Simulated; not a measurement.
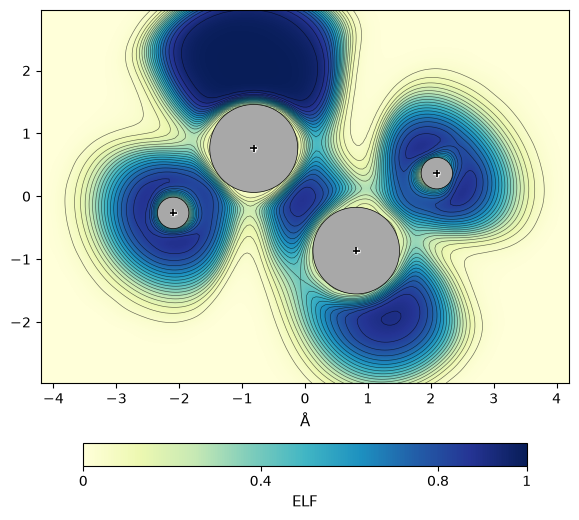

The ELF on a plane through atoms (crosses mark nuclei in the plane; grey discs cover the cores).

Computed with isolated molecule in a Gaussian basis; Kohn-Sham density functional theory, functional PBE0.

Candidates:
A. F₂SeSi
B. CH₃Cl₃Sn
C. CH₅F₂NSi

### Which system is this?

Candidate A: F₂SeSi on the molecular plane, which holds F, Se and Si. Si–F (1.64 Å): the ELF peaks at about 0.85 in the valence shell of F, 0.6 Å from its nucleus, and is about 0.55 at the midpoint. Se–F (1.78 Å): the ELF peaks at about 0.75 in the valence shell of F, 0.6 Å from its nucleus, and is about 0.45 at the midpoint.

Run times: 3 timed runs behind this (inputs of 4 to 10 atoms) took 6.6 to 16 s of wall time each, on 1 to 2 threads of Arm Neoverse V1 or Arm Neoverse V2. The hosts were shared, so the times are rough. The program was a development build.
